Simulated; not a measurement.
## Geometry relaxation, with input and output: SO₂F₂ (charge +1)

The run: geometry relaxation of SO₂F₂, charge +1, multiplicity 2. Method and program: wB97X-V/def2-SVP, UKS.

The geometry comes from this level: PBE0-D4/def2-TZVP. Figures and captions count atoms from 1; the log counts them from 0 in places.

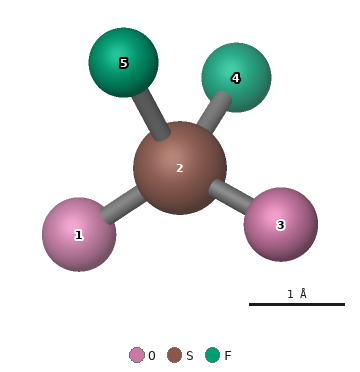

*The starting structure (ball-and-stick view, seen at a tilt; atoms are numbered from 1 in the order of the input).*

Bond lengths as drawn: F–S 1.54 Å and O–S 1.40 Å.

## Input file
```yaml
crystal:
  periodic: [false, false, false]
  atoms:
    - symbol: O
      position_ang: [-0.388200, -0.151100, 1.421700]
    - symbol: S
      position_ang: [0.070900, -0.096900, 0.095900]
    - symbol: O
      position_ang: [1.129600, -0.862200, -0.418700]
    - symbol: F
      position_ang: [-1.140900, -0.267600, -0.837400]
    - symbol: F
      position_ang: [0.328600, 1.377800, -0.261400]
basis:
  gaussian:
    orbitals: def2-SVP
total_charge: 1
magnetization:
  spin_polarized: true
  initial_magnetization: 1
hamiltonian:
  xc: {name: wB97X-V}
relax: {}
```

Launch command:
```bash
dft run in.yaml --threads 1 --pin off --max-ram 3480MiB --events-out events.jsonl --progress --plain --runs-dir runs
```

## Output
```
The last accepted step is kept in runs//last_step.txt (removed where the run ends without a failure and the disk answers)
Functional definition: wB97X-V
  name "wB97X-V"
  parameter omega = 0.3/bohr
  parameter cx = 0.167
  parameter cx1 = 0.603
  parameter cx2 = 1.194
  parameter css0 = 0.556
  parameter css1 = -0.257
  parameter cos0 = 1.219
  parameter cos1 = -1.850
  parameter b = 6.0
  parameter c = 0.01
  exchange = spin_sum(e_x_unif_sr(omega)*poly(b97_u_x, 1 - cx, cx1, cx2)) + cx*exact_x_sr(omega) + exact_x_lr(omega)
  correlation = spin_sum(e_c_pw_same_spin*poly(b97_u_same, css0, css1))
      + integral(e_c_pw_opposite_spin*poly(b97_u_opposite, cos0, cos1)) + vv10(b, c)
733 factors; integrals over basis functions are off by at most 3.1e-4 eV
171 factors; integrals over basis functions are off by at most 6.4e-7 eV
mean field evaluation 1: about -20323.0458 eV, gradient 5.0e1 eV
mean field evaluation 2: about -20322.0214 eV, gradient 5.6e1 eV
mean field evaluation 4: about -20331.3484 eV, gradient 1.2e0 eV
mean field evaluation 8: about -20331.3935 eV, gradient 8.9e-2 eV
mean field evaluation 16: about -20331.3938 eV, gradient 2.6e-3 eV
mean field evaluation 32: about -20331.3938 eV, gradient 3.6e-5 eV
mean field -20331.39382798 eV, -747.1649420645 hartree, gradient 1.8e-5 eV, S^2 0.768898; 2 other end points of the search recorded, 0 dependent functions left out
the calculation of the forces begins
reference -20331.39382744 eV, -747.1649420448 hartree; 25, 24 occupied and 49, 50 virtual orbitals, 733 factors
relax step   1: F+E_penalty+E_count = -20331.39382798 eV  Δ(F+E_penalty+E_count) = +0.000e0 eV  max|allowed force component| = 4.525e0 eV/Å  Δτ_max = 0.0000 Å  (87 SCF iters, accepted)
these checks for a lower state are left out or cut short: starts, cluster_reference, orbital_swaps, neighbouring_geometries, increment
733 factors; integrals over basis functions are off by at most 2.8e-4 eV
171 factors; integrals over basis functions are off by at most 6.4e-7 eV
mean field -20331.61316066 eV, -747.1730023919 hartree, gradient 1.9e-5 eV, S^2 0.770671; 0 other end points of the search recorded, 0 dependent functions left out
[... from here on the field's lines of each further geometry are left out, up to the last ...]
relax step   2: F+E_penalty+E_count = -20331.61316066 eV  Δ(F+E_penalty+E_count) = -2.193e-1 eV  max|allowed force component| = 2.960e0 eV/Å  Δτ_max = 0.0199 Å  (58 SCF iters, accepted)
relax step   3: F+E_penalty+E_count = -20331.80103996 eV  Δ(F+E_penalty+E_count) = -1.879e-1 eV  max|allowed force component| = 8.839e-1 eV/Å  Δτ_max = 0.0479 Å  (48 SCF iters, accepted)
relax step   4: F+E_penalty+E_count = -20331.85184710 eV  Δ(F+E_penalty+E_count) = -5.081e-2 eV  max|allowed force component| = 8.764e-1 eV/Å  Δτ_max = 0.0318 Å  (46 SCF iters, accepted)
relax step   5: F+E_penalty+E_count = -20331.90489990 eV  Δ(F+E_penalty+E_count) = -5.305e-2 eV  max|allowed force component| = 6.880e-1 eV/Å  Δτ_max = 0.0553 Å  (44 SCF iters, accepted)
relax step   6: F+E_penalty+E_count = -20331.91886903 eV  Δ(F+E_penalty+E_count) = -1.397e-2 eV  max|allowed force component| = 1.150e-2 eV/Å  Δτ_max = 0.0211 Å  (45 SCF iters, accepted)
relax step   7: F+E_penalty+E_count = -20331.91888704 eV  Δ(F+E_penalty+E_count) = -1.801e-5 eV  max|allowed force component| = 4.317e-3 eV/Å  Δτ_max = 0.0011 Å  (48 SCF iters, accepted)
relax step   8: F+E_penalty+E_count = -20331.91888768 eV  Δ(F+E_penalty+E_count) = -6.447e-7 eV  max|allowed force component| = 1.857e-3 eV/Å  Δτ_max = 0.0001 Å  (34 SCF iters, accepted)
relax step   9: F+E_penalty+E_count = -20331.91888778 eV  Δ(F+E_penalty+E_count) = -9.669e-8 eV  max|allowed force component| = 1.865e-3 eV/Å  Δτ_max = 0.0000 Å  (33 SCF iters, accepted)
relax step  10: F+E_penalty+E_count = -20331.91889065 eV  Δ(F+E_penalty+E_count) = -2.866e-6 eV  max|allowed force component| = 1.167e-2 eV/Å  Δτ_max = 0.0007 Å  (40 SCF iters, accepted)
relax step  11: F+E_penalty+E_count = -20331.91890510 eV  Δ(F+E_penalty+E_count) = -1.446e-5 eV  max|allowed force component| = 2.733e-2 eV/Å  Δτ_max = 0.0013 Å  (40 SCF iters, accepted)
relax step  12: F+E_penalty+E_count = -20331.91899375 eV  Δ(F+E_penalty+E_count) = -8.865e-5 eV  max|allowed force component| = 6.642e-2 eV/Å  Δτ_max = 0.0032 Å  (49 SCF iters, accepted)
relax step  13: F+E_penalty+E_count = -20331.91965436 eV  Δ(F+E_penalty+E_count) = -6.606e-4 eV  max|allowed force component| = 1.710e-1 eV/Å  Δτ_max = 0.0086 Å  (61 SCF iters, accepted)
relax step  14: F+E_penalty+E_count = -20331.92504470 eV  Δ(F+E_penalty+E_count) = -5.390e-3 eV  max|allowed force component| = 3.537e-1 eV/Å  Δτ_max = 0.0272 Å  (48 SCF iters, accepted)
relax step  15: F+E_penalty+E_count = -20331.90009087 eV  Δ(F+E_penalty+E_count) = +2.495e-2 eV  max|allowed force component| = 1.180e0 eV/Å  Δτ_max = 0.0608 Å  (68 SCF iters, rejected (line search))
relax step  16: F+E_penalty+E_count = -20331.93029199 eV  Δ(F+E_penalty+E_count) = -5.247e-3 eV  max|allowed force component| = 3.163e-1 eV/Å  Δτ_max = 0.0149 Å  (47 SCF iters, accepted)
relax step  17: F+E_penalty+E_count = -20331.92916418 eV  Δ(F+E_penalty+E_count) = +1.128e-3 eV  max|allowed force component| = 4.664e-1 eV/Å  Δτ_max = 0.0345 Å  (61 SCF iters, rejected (line search))
relax step  18: F+E_penalty+E_count = -20331.93322894 eV  Δ(F+E_penalty+E_count) = -2.937e-3 eV  max|allowed force component| = 1.887e-1 eV/Å  Δτ_max = 0.0173 Å  (49 SCF iters, accepted)
relax step  19: F+E_penalty+E_count = -20331.93392000 eV  Δ(F+E_penalty+E_count) = -6.911e-4 eV  max|allowed force component| = 9.979e-2 eV/Å  Δτ_max = 0.0042 Å  (55 SCF iters, accepted)
relax step  20: F+E_penalty+E_count = -20331.93423848 eV  Δ(F+E_penalty+E_count) = -3.185e-4 eV  max|allowed force component| = 4.627e-2 eV/Å  Δτ_max = 0.0050 Å  (57 SCF iters, accepted)
relax step  21: F+E_penalty+E_count = -20331.93428328 eV  Δ(F+E_penalty+E_count) = -4.480e-5 eV  max|allowed force component| = 1.514e-2 eV/Å  Δτ_max = 0.0022 Å  (43 SCF iters, accepted)
the calculation of the forces begins
reference -20331.93430085 eV, -747.1848040763 hartree; 25, 24 occupied and 49, 50 virtual orbitals, 733 factors
relax step  22: F+E_penalty+E_count = -20331.93430140 eV  Δ(F+E_penalty+E_count) = -1.812e-5 eV  max|allowed force component| = 6.226e-3 eV/Å  Δτ_max = 0.0019 Å  (43 SCF iters, accepted)
733 factors; integrals over basis functions are off by at most 3.6e-4 eV
171 factors; integrals over basis functions are off by at most 7.5e-7 eV
mean field evaluation 192: about -20331.9316 eV, gradient 2.8e-1 eV
```

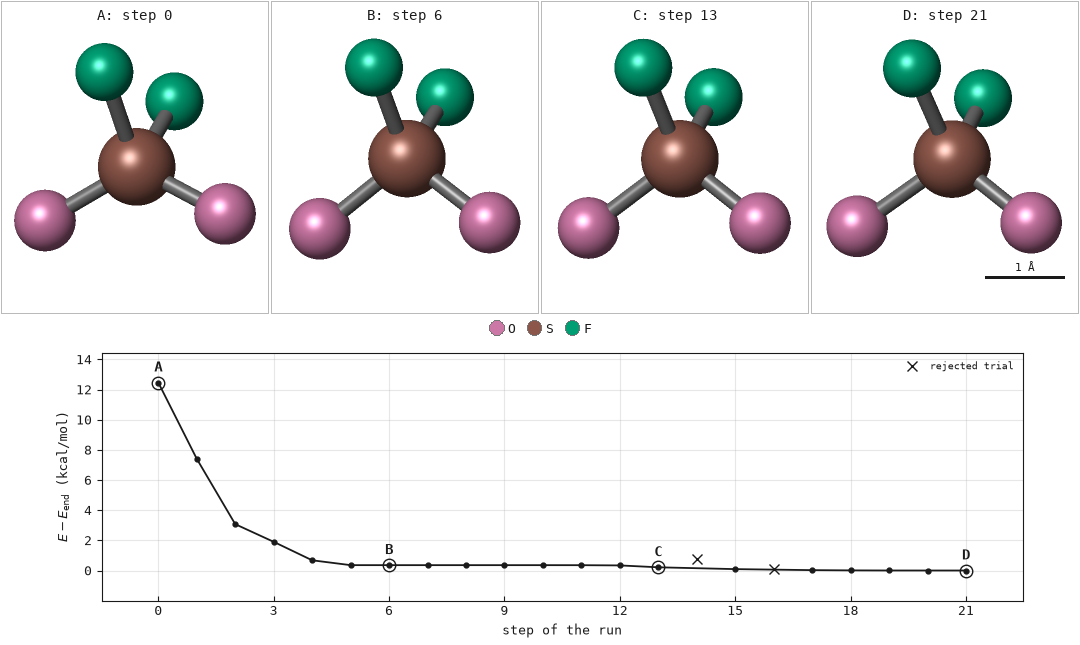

*Frames of the relaxation (ball-and-stick view, seen at a tilt) above the curves, on which the letters mark them (the first geometry is step 0 here and step 1 in the log).*

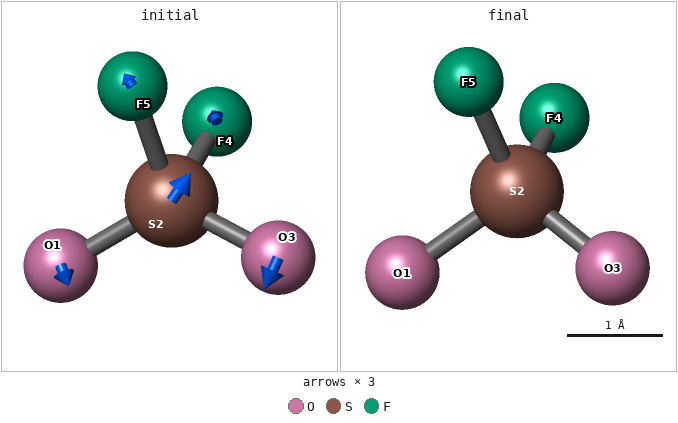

*Before (left) and after (right) the relaxation, at one scale (ball-and-stick view, seen at a tilt). The blue arrows give the displacements, magnified 3 times.*

After 21 geometry steps the energy has fallen by 12.5 kcal/mol. Largest force component: 4.5 eV/Å at the start, 0.0062 eV/Å at the end. The line search rejected the trial steps at points 14, 16 (counted from 0) and went back. The largest moves after the best rigid fit, 0.12 Å, are those of S2 and O3. By element the largest moves are O 0.12 Å, S 0.12 Å, F 0.05 Å. Among the contacts that change: O1–S2 1.404 → 1.523 Å, S2–F4 1.539 → 1.519 Å, S2–O3 1.404 → 1.415 Å. Among the angles that change: O1–S2–O3 124.9° → 109.9°, O3–S2–F4 108.1° → 116.3°, F4–S2–F5 95.6° → 99.1°. (Atoms are counted from 1 in the order of the input.)

```
mean field -20331.93430140 eV, -747.1848040963 hartree, gradient 2.4e-5 eV, S^2 0.758880; 3 other end points of the search recorded, 0 dependent functions left out
the calculation of the forces begins
reference -20331.93430085 eV, -747.1848040763 hartree; 25, 24 occupied and 49, 50 virtual orbitals, 733 factors
Total energy: -20331.93430085 eV, -747.1848040763 hartree
Atom 0 at    -0.332461    -0.208579     1.443844 Å, force     0.000370    -0.000643     0.000882 eV/Å
Atom 1 at     0.068653    -0.055330    -0.017069 Å, force    -0.002882     0.003635    -0.002969 eV/Å
Atom 2 at     1.150883    -0.918131    -0.313321 Å, force    -0.001826     0.001587     0.000102 eV/Å
Atom 3 at    -1.188533    -0.243162    -0.848730 Å, force     0.005686     0.001647     0.002370 eV/Å
Atom 4 at     0.301458     1.425203    -0.264624 Å, force    -0.001348    -0.006226    -0.000385 eV/Å
Dipole moment:    -0.103779     0.076974     0.044867 e Å
```

## Trajectory as extended XYZ (Å, eV, eV/Å), 22 frames, from step=1 to step=22
```
5
Properties=species:S:1:pos:R:3:forces:R:3 step=1 energy=-20331.39383
O    -0.3882   -0.1511    1.4217   -0.3960  -1.0651   4.0532
S     0.0709   -0.0969    0.0959   -3.3087   4.5247  -4.4778
O     1.1296   -0.8622   -0.4187    3.1815  -2.7418  -0.2847
F    -1.1409   -0.2676   -0.8374    0.3324  -0.2790   0.3818
F     0.3286    1.3778   -0.2614    0.1908  -0.4388   0.3275
5
Properties=species:S:1:pos:R:3:forces:R:3 step=2 energy=-20331.61316
O    -0.3905   -0.1547    1.4378    0.1966  -0.8991   2.0673
S     0.0617   -0.0844    0.0835   -2.1639   2.9596  -2.9297
O     1.1423   -0.8728   -0.4208    1.6003  -1.5571   0.3648
F    -1.1478   -0.2738   -0.8407    0.2802  -0.1430   0.2863
F     0.3343    1.3857   -0.2598    0.0868  -0.3603   0.2113
5
Properties=species:S:1:pos:R:3:forces:R:3 step=3 energy=-20331.80104
O    -0.3759   -0.1739    1.4556    0.7090  -0.4823  -0.4308
S     0.0397   -0.0542    0.0536   -0.2797   0.3831  -0.3818
O     1.1553   -0.8914   -0.4011   -0.3760   0.0261   0.8839
F    -1.1633   -0.2842   -0.8495    0.0612   0.1346  -0.0013
F     0.3442    1.4037   -0.2585   -0.1145  -0.0616  -0.0701
5
Properties=species:S:1:pos:R:3:forces:R:3 step=4 energy=-20331.85185
O    -0.3519   -0.1948    1.4541    0.6147  -0.2421  -0.8764
S     0.0288   -0.0393    0.0389    0.2852  -0.3890   0.3819
O     1.1529   -0.8999   -0.3706   -0.7184   0.3828   0.7391
F    -1.1715   -0.2802   -0.8578   -0.0162   0.2073  -0.0930
F     0.3417    1.4141   -0.2646   -0.1652   0.0411  -0.1516
5
Properties=species:S:1:pos:R:3:forces:R:3 step=5 energy=-20331.90490
O    -0.3097   -0.2289    1.4439    0.2376   0.0286  -0.6880
S     0.0193   -0.0263    0.0260    0.4695  -0.6409   0.6318
O     1.1426   -0.9094   -0.3171   -0.5507   0.3984   0.2671
F    -1.1790   -0.2607   -0.8715   -0.0314   0.1592  -0.0870
F     0.3268    1.4254   -0.2812   -0.1250   0.0547  -0.1238
5
Properties=species:S:1:pos:R:3:forces:R:3 step=6 energy=-20331.91887
O    -0.2937   -0.2407    1.4368   -0.0083   0.0049   0.0071
S     0.0217   -0.0296    0.0292   -0.0066   0.0099  -0.0115
O     1.1362   -0.9107   -0.2970    0.0043  -0.0004  -0.0097
F    -1.1768   -0.2433   -0.8763    0.0078  -0.0044   0.0081
F     0.3126    1.4243   -0.2925    0.0028  -0.0099   0.0061
5
Properties=species:S:1:pos:R:3:forces:R:3 step=7 energy=-20331.91889
O    -0.2945   -0.2400    1.4369   -0.0004   0.0005  -0.0004
S     0.0218   -0.0297    0.0292   -0.0009   0.0023  -0.0043
O     1.1363   -0.9105   -0.2981   -0.0017   0.0015   0.0001
F    -1.1766   -0.2439   -0.8760    0.0029  -0.0005   0.0028
F     0.3131    1.4241   -0.2920    0.0001  -0.0037   0.0017
5
Properties=species:S:1:pos:R:3:forces:R:3 step=8 energy=-20331.91889
O    -0.2946   -0.2399    1.4368   -0.0005  -0.0001   0.0015
S     0.0218   -0.0297    0.0292    0.0013  -0.0005  -0.0019
O     1.1363   -0.9104   -0.2981   -0.0003   0.0002   0.0002
F    -1.1766   -0.2441   -0.8759   -0.0002   0.0003   0.0001
F     0.3132    1.4241   -0.2919   -0.0003   0.0001   0.0000
5
Properties=species:S:1:pos:R:3:forces:R:3 step=9 energy=-20331.91889
O    -0.2946   -0.2399    1.4368   -0.0003  -0.0001   0.0010
S     0.0218   -0.0297    0.0292    0.0019  -0.0011  -0.0017
O     1.1363   -0.9104   -0.2982   -0.0009   0.0006   0.0006
F    -1.1766   -0.2440   -0.8759   -0.0005   0.0001   0.0000
F     0.3131    1.4240   -0.2919   -0.0002   0.0005   0.0001
5
Properties=species:S:1:pos:R:3:forces:R:3 step=10 energy=-20331.91889
O    -0.2949   -0.2397    1.4370    0.0017   0.0002  -0.0049
S     0.0223   -0.0300    0.0287    0.0117  -0.0099  -0.0014
O     1.1364   -0.9105   -0.2982   -0.0097   0.0066   0.0058
F    -1.1766   -0.2438   -0.8756   -0.0058  -0.0029  -0.0013
F     0.3128    1.4240   -0.2918    0.0022   0.0060   0.0018
5
Properties=species:S:1:pos:R:3:forces:R:3 step=11 energy=-20331.91890
O    -0.2954   -0.2394    1.4372    0.0037   0.0005  -0.0108
S     0.0232   -0.0304    0.0278    0.0273  -0.0230  -0.0038
O     1.1366   -0.9107   -0.2982   -0.0226   0.0155   0.0133
F    -1.1767   -0.2434   -0.8752   -0.0135  -0.0069  -0.0030
F     0.3123    1.4239   -0.2915    0.0051   0.0139   0.0043
5
Properties=species:S:1:pos:R:3:forces:R:3 step=12 energy=-20331.91899
O    -0.2965   -0.2385    1.4377    0.0074   0.0014  -0.0232
S     0.0253   -0.0315    0.0257    0.0664  -0.0552  -0.0111
O     1.1371   -0.9112   -0.2981   -0.0534   0.0368   0.0309
F    -1.1769   -0.2424   -0.8742   -0.0326  -0.0166  -0.0071
F     0.3110    1.4237   -0.2909    0.0122   0.0336   0.0104
5
Properties=species:S:1:pos:R:3:forces:R:3 step=13 energy=-20331.91965
O    -0.2997   -0.2362    1.4391    0.0101   0.0056  -0.0424
S     0.0309   -0.0346    0.0199    0.1710  -0.1389  -0.0380
O     1.1386   -0.9124   -0.2982   -0.1280   0.0896   0.0702
F    -1.1775   -0.2398   -0.8715   -0.0844  -0.0429  -0.0175
F     0.3076    1.4231   -0.2893    0.0313   0.0866   0.0278
5
Properties=species:S:1:pos:R:3:forces:R:3 step=14 energy=-20331.92504
O    -0.3104   -0.2283    1.4441   -0.0198   0.0378  -0.0594
S     0.0488   -0.0443    0.0020    0.3537  -0.2991  -0.0432
O     1.1435   -0.9164   -0.2994   -0.2036   0.1511   0.0864
F    -1.1790   -0.2317   -0.8626   -0.2309  -0.1306  -0.0567
F     0.2970    1.4208   -0.2840    0.1006   0.2408   0.0729
5
Properties=species:S:1:pos:R:3:forces:R:3 step=15 energy=-20331.90009 accepted=F
O    -0.3398   -0.2061    1.4557    0.1205   0.0956  -0.5842
S     0.0893   -0.0668   -0.0374   -0.8790   0.3757   1.1802
O     1.1571   -0.9252   -0.3087    0.7122  -0.5044  -0.3795
F    -1.1828   -0.2177   -0.8408   -0.3084  -0.3549  -0.2380
F     0.2762    1.4158   -0.2688    0.3548   0.3880   0.0215
5
Properties=species:S:1:pos:R:3:forces:R:3 step=16 energy=-20331.93029
O    -0.3214   -0.2184    1.4437    0.0007  -0.0016   0.0022
S     0.0571   -0.0494   -0.0048    0.3163  -0.2189  -0.1793
O     1.1485   -0.9180   -0.3075   -0.2812   0.2078   0.1229
F    -1.1841   -0.2380   -0.8566   -0.0730  -0.0554   0.0055
F     0.2999    1.4237   -0.2748    0.0372   0.0682   0.0487
5
Properties=species:S:1:pos:R:3:forces:R:3 step=17 energy=-20331.92916 accepted=F
O    -0.3467   -0.1969    1.4468    0.0750  -0.0195  -0.1345
S     0.0807   -0.0629   -0.0261   -0.4664   0.3564   0.1693
O     1.1564   -0.9194   -0.3237    0.2169  -0.1670  -0.0757
F    -1.1935   -0.2483   -0.8418    0.2051   0.0470   0.0665
F     0.3031    1.4275   -0.2551   -0.0306  -0.2170  -0.0256
5
Properties=species:S:1:pos:R:3:forces:R:3 step=18 energy=-20331.93323
O    -0.3321   -0.2084    1.4423   -0.0164  -0.0374   0.1486
S     0.0697   -0.0575   -0.0134   -0.0909   0.1474  -0.1887
O     1.1515   -0.9186   -0.3134    0.0640  -0.0603   0.0085
F    -1.1860   -0.2380   -0.8484   -0.0235  -0.0756  -0.0020
F     0.2970    1.4225   -0.2670    0.0669   0.0259   0.0335
5
Properties=species:S:1:pos:R:3:forces:R:3 step=19 energy=-20331.93392
O    -0.3301   -0.2097    1.4410   -0.0255  -0.0121   0.0998
S     0.0693   -0.0559   -0.0173   -0.0673   0.0732  -0.0372
O     1.1511   -0.9196   -0.3098    0.0489  -0.0289  -0.0424
F    -1.1885   -0.2398   -0.8483    0.0025  -0.0379  -0.0178
F     0.2982    1.4249   -0.2655    0.0414   0.0056  -0.0025
5
Properties=species:S:1:pos:R:3:forces:R:3 step=20 energy=-20331.93424
O    -0.3325   -0.2091    1.4454    0.0062   0.0107  -0.0463
S     0.0691   -0.0557   -0.0172   -0.0247   0.0163   0.0161
O     1.1510   -0.9183   -0.3132    0.0048  -0.0037  -0.0018
F    -1.1883   -0.2421   -0.8493    0.0100  -0.0082   0.0172
F     0.3007    1.4252   -0.2656    0.0037  -0.0152   0.0148
5
Properties=species:S:1:pos:R:3:forces:R:3 step=21 energy=-20331.93428
O    -0.3311   -0.2098    1.4439   -0.0049   0.0050  -0.0020
S     0.0676   -0.0546   -0.0164    0.0151  -0.0117  -0.0050
O     1.1503   -0.9180   -0.3122   -0.0064   0.0057  -0.0002
F    -1.1883   -0.2428   -0.8496   -0.0020   0.0004   0.0036
F     0.3014    1.4253   -0.2656   -0.0019   0.0006   0.0036
5
Properties=species:S:1:pos:R:3:forces:R:3 step=22 energy=-20331.93430
O    -0.3325   -0.2086    1.4438    0.0004  -0.0006   0.0009
S     0.0687   -0.0553   -0.0171   -0.0029   0.0036  -0.0030
O     1.1509   -0.9181   -0.3133   -0.0018   0.0016   0.0001
F    -1.1885   -0.2432   -0.8487    0.0057   0.0016   0.0024
F     0.3015    1.4252   -0.2646   -0.0013  -0.0062  -0.0004
```

## Summary

```json
{"quantity": "outcome", "value": "converged"}
{"quantity": "total energy", "value": "−747.184804 hartree"}
{"quantity": "basis functions", "value": "74"}
{"quantity": "largest force", "value": "0.006 eV/Å"}
{"quantity": "⟨S²⟩", "value": "0.759"}
{"quantity": "SCF solution under orbital rotations", "value": "stable"}
{"quantity": "hardware", "value": "1 thread of Intel Xeon @ 2.50GHz (Skylake/Cascade Lake), 96 GiB of memory available, shared host"}
{"quantity": "wall time", "value": "5.7 min"}
{"quantity": "peak memory", "value": "0.32 GiB"}
```
